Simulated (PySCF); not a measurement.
# C₄H₆GeN: EPR calculation

The run: EPR calculation of C₄H₆GeN, multiplicity 2. Method and program: UKS B3LYP, def2-TZVP-core on Ge, pcH-1 on C H N, non-relativistic, mean-field spin-orbit, GIAO (PySCF 2.14.0).

It belongs to a series of runs on one base structure; here: X = H replaced by N-pyrrolyl.

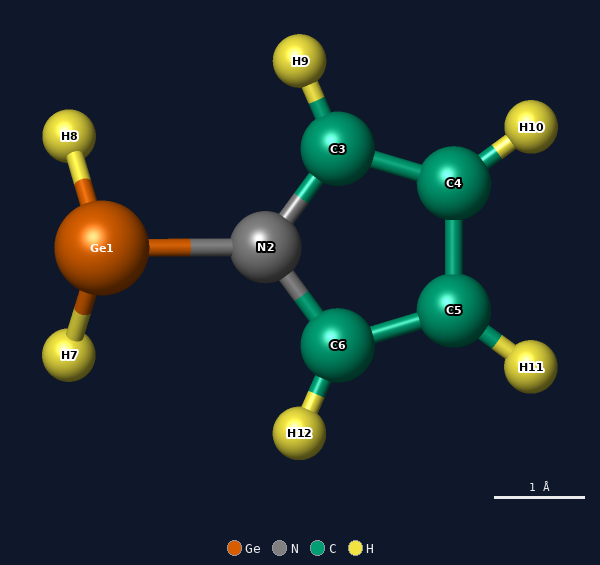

**Figure 1.** The structure (ball-and-stick view, seen on its broad side; atoms are numbered from 1 in the order of the input). Sticks mark near contacts. Bond lengths as drawn: C–C 1.36 to 1.42 Å, C–H 1.07 Å, C–N 1.37 Å, Ge–H 1.57 Å and Ge–N 1.87 Å.

## Input file
```
{"job": {"kind": "epr", "basis": "pcH-1"}, "charge": 0, "multiplicity": 2}
Ge     2.295936     0.143821     0.696581
N      0.511930     0.034218     0.159869
C     -0.340317    -1.003146     0.424566
C     -1.607615    -0.655857     0.069717
C     -1.543667     0.680663    -0.416104
C     -0.241674     1.067072    -0.326996
H      2.812533     0.985878    -0.519568
H      2.701459    -1.319564     0.312377
H      0.040431    -1.924337     0.826055
H     -2.488357    -1.265081     0.133134
H     -2.365757     1.259401    -0.789904
H      0.226297     1.996246    -0.595756
```

The first line tells a small driver script what to run in PySCF; the rest is the geometry in Å.

Hardware: 1 CPU thread, shared host.

Run as:
```bash
OMP_NUM_THREADS=1 python <driver script> task.json out
```

## Output
```
UKS, coarse grid
  cycle   1  E = -2287.69855777  |g| = 1.34e+00
  cycle   2  E = -2287.39374991  |g| = 1.11e+00
  cycle   3  E = -2287.65619042  |g| = 5.73e-01
  cycle   4  E = -2287.80316583  |g| = 1.39e-01
  cycle   5  E = -2287.80887607  |g| = 7.29e-02
  cycle   6  E = -2287.81126203  |g| = 2.85e-02
  cycle   7  E = -2287.81158986  |g| = 5.01e-03
  cycle   8  E = -2287.81160606  |g| = 2.27e-03
  cycle   9  E = -2287.81160937  |g| = 1.18e-03
  cycle  10  E = -2287.81161060  |g| = 4.16e-04
UKS, final grid
  cycle   1  E = -2287.81159148  |g| = 2.50e-04
  cycle   2  E = -2287.81159148  |g| = 3.58e-04
  cycle   3  E = -2287.81159154  |g| = 7.70e-05
  cycle   4  E = -2287.81159154  |g| = 6.72e-05
  cycle   5  E = -2287.81159155  |g| = 2.22e-05
E = -2287.81159155 Eh   <S^2> = 0.7527 (exact 0.7500)
g shifts (ppm)      1          2          3
  rmc          -159       -159       -159
  gc             11         -8         18
  oz_so       -1020       -421      13769
  total       -1168       -588      13630
hyperfine (MHz)  atom isotope    a_iso     a_fc   dipolar eigenvalues
    0  73Ge    -271.03    -273.59    -52.03     25.17     26.86
    1   14N       7.98       7.66     -7.06     -6.89     13.95
    2   13C      -5.30      -5.29     -1.92      0.15      1.76
    3   13C       3.04       3.12     -5.01     -4.37      9.38
    4   13C       3.09       3.17     -5.06     -4.41      9.47
    5   13C      -5.38      -5.37     -2.00      0.19      1.81
    6    1H     176.79     176.74     -4.79     -0.80      5.59
    7    1H     176.78     176.73     -4.79     -0.80      5.59
    8    1H       0.47       0.45     -2.18     -1.06      3.24
    9    1H      -4.11      -4.10     -2.78     -0.84      3.62
   10    1H      -4.14      -4.13     -2.80     -0.83      3.64
   11    1H       0.51       0.49     -2.18     -1.06      3.25
```

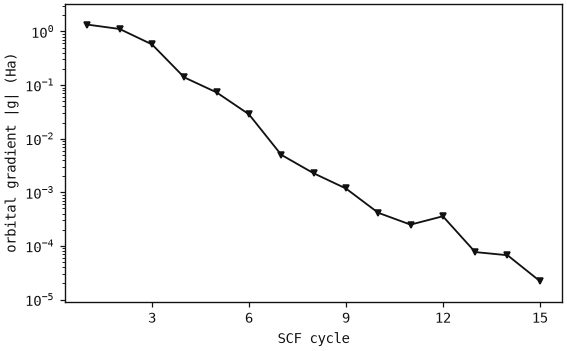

**Figure 2.** Convergence of the self-consistent field: orbital gradient |g| against the SCF cycle. All cycles printed in the log are drawn one after another.

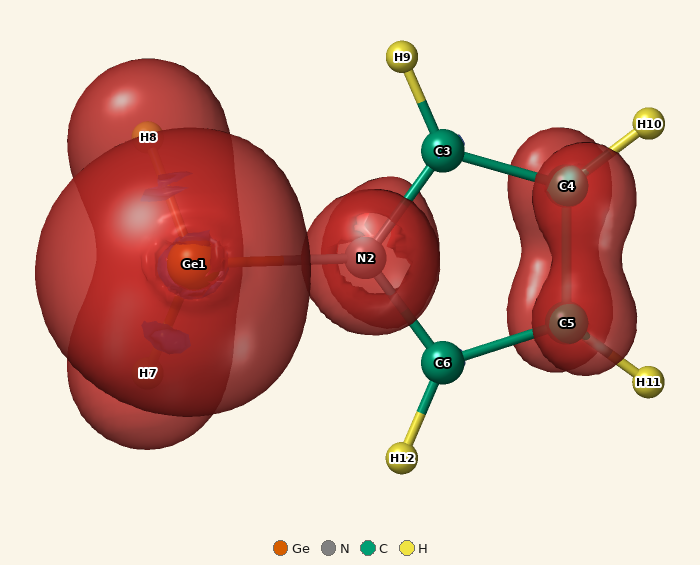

**Figure 3.** Isosurfaces of the spin density (α minus β) at +0.01 (red) and −0.01 e/Å³ (blue), seen face on. The unpaired spin (1 electron) lies mostly on Ge1 (about 0.6), N2 (about 0.1), H7 (about 0.1) and H8 (about 0.1), in electrons by Hirshfeld's partition.

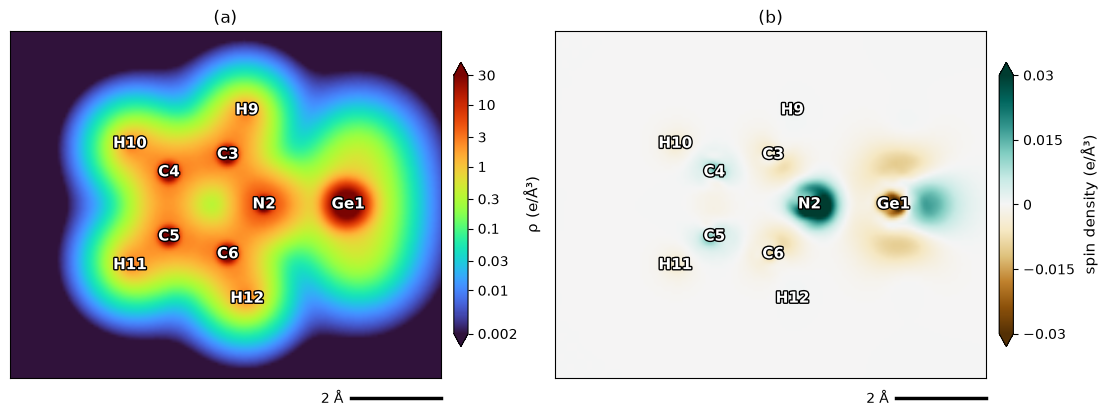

**Figure 4.** (a) electron density; (b) spin density (α minus β) on the plane of atoms C3, C4 and H10. Atoms in the plane: Ge, N, C and H. The unpaired spin (1 electron) lies mostly on Ge1 (about 0.6), N2 (about 0.1), H7 (about 0.1) and H8 (about 0.1), in electrons by Hirshfeld's partition.

## Results in brief

- outcome: converged
- total energy: −2287.811592 hartree
- ⟨S²⟩: 0.753
- isotropic g: 2.0063
- wall time: 2 min
- peak memory: 1.1 GiB

Hardware used: one thread of Arm Neoverse V1. The machine was shared with other jobs.
